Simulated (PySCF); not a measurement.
## Electronic structure of C2H7ClOSi in real space

```yaml
atoms:
  - { symbol: C, position_ang: [0.2034, 0.6557, -0.1713] }
  - { symbol: Si, position_ang: [-1.5089, -0.1898, -0.3182] }
  - { symbol: C, position_ang: [1.3463, -0.2646, 0.2007] }
  - { symbol: O, position_ang: [0.0685, 1.7190, 0.6874] }
  - { symbol: Cl, position_ang: [0.5519, 1.2657, -1.8952] }
  - { symbol: H, position_ang: [-2.5134, 0.8137, -0.7615] }
  - { symbol: H, position_ang: [-1.4042, -1.3092, -1.2974] }
  - { symbol: H, position_ang: [-1.8861, -0.7384, 1.0211] }
  - { symbol: H, position_ang: [1.4382, -1.1008, -0.5054] }
  - { symbol: H, position_ang: [1.1789, -0.6639, 1.2137] }
  - { symbol: H, position_ang: [2.2993, 0.2916, 0.1923] }
  - { symbol: H, position_ang: [0.9335, 2.1338, 0.8129] }
```

Geometry: PBE0-D3(BJ)/def2-SVP.

Level of theory: PySCF 2.14.0, PBE0/pcSseg-2, SCF density, gas phase, non-relativistic.

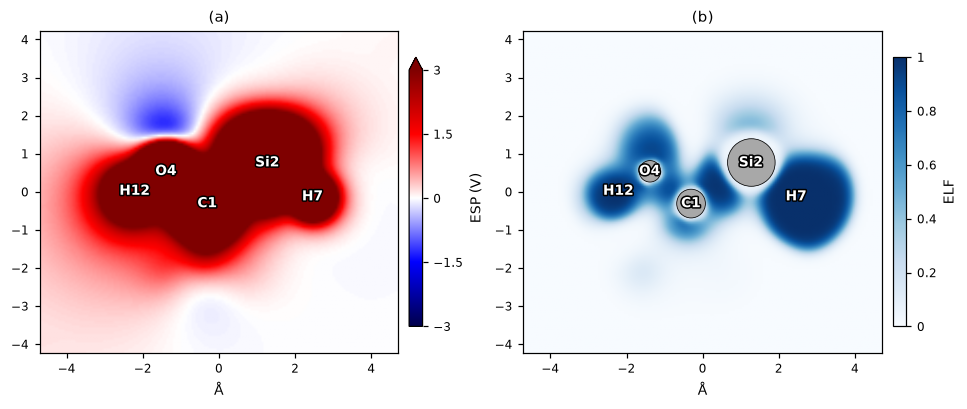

Figure 1. (a) molecular electrostatic potential; (b) electron localisation function on the plane of atoms C1, Si2 and H7. Grey discs cover the atomic cores in the ELF map.

Question: Describe what can be read from this map.

Answer:
- Atoms in the plane: C, Si, O and H.
- C–O (1.37 Å): the ELF peaks at about 0.85 between the atoms, as expected for a shared but strongly polarised pair.
- C–Si (1.92 Å): the ELF peaks at about 1 between the atoms, as expected for a shared electron pair.
- O–H (0.97 Å): the ELF climbs to about 1 towards the hydrogen, as it does in any bond to H; a covalent bond by its length.
- Si–H (1.49 Å): the ELF climbs to about 1 towards the hydrogen.
- The ELF also peaks beside O4, away from the bonds: lone-pair regions.
- In this plane, outside the dense part of the molecule, the potential is most negative (−1.2 V) near O4.

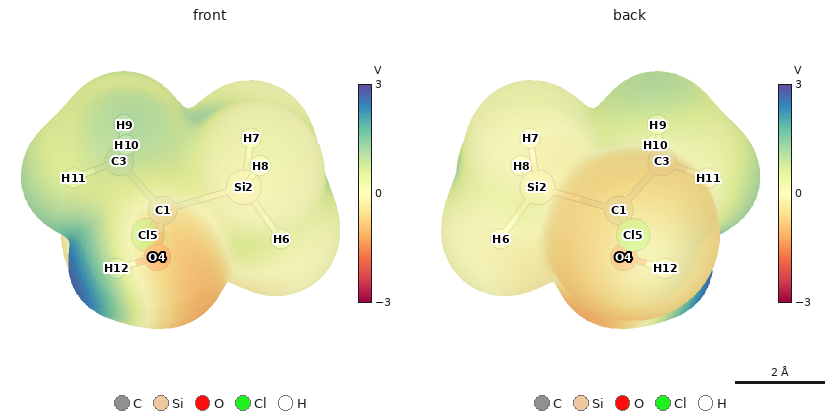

Figure 2. The electrostatic potential painted on the density surface at 0.002 e/bohr³, seen from the front and from behind; red is negative and blue positive.

Question: Which sites attract a positive test charge, and which a negative one?

Answer: A positive charge is drawn to the negative regions and a negative charge to the positive ones. The most negative region (about −1.1 V) lies over O4, the most positive (about +2.7 V) over H12. O4 is a likely acceptor of a hydrogen bond.

Question: How polar is the molecule by this calculation?

Answer: Its dipole moment is 2.24 D.

The PBE0/pcSseg-2 NMR shielding run behind this (12 atoms in its input) took 77 s of wall time on one thread of Arm Neoverse V1, with a peak memory of 1.1 GiB. The host was shared, so the time is rough.
